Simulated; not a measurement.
A free Bk atom; electrons: [Rn] 5f9 7s2 (open shells shared over both j by 2j + 1). Level of theory: Dirac Kohn-Sham, PBE, spin-unpolarised, spherical densities, point nucleus. Computed with the in-house radial solver.

```
Z 97
configuration [Rn] 5f9 7s2
relativity Dirac
functional pbe,pbe
spin unpolarised
j_filling average
nucleus point
c 137.035999084
```

Wanted: the number of electrons inside radius r (solid) and the radial density 4πr²ρ (dashed).

The count levels off at 97 electrons. Half of them lie within 0.334 bohr, 90 % within 1.41 bohr and 99 % within 3.97 bohr. The radial density has minima at 0.0168, 0.0685 and 0.192 bohr, where the count stands at 2.1, 10.8 and 30.2; these part the shells that the density resolves.

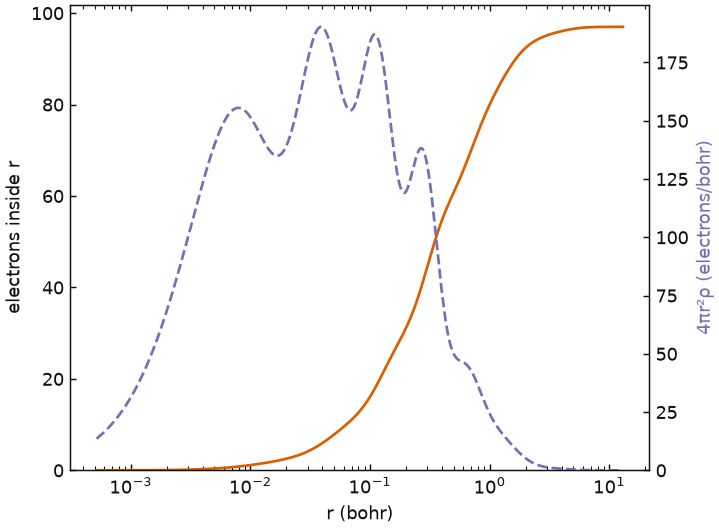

Cost: the run behind this needed 2.9 s (wall time) on one thread (processor not recorded).
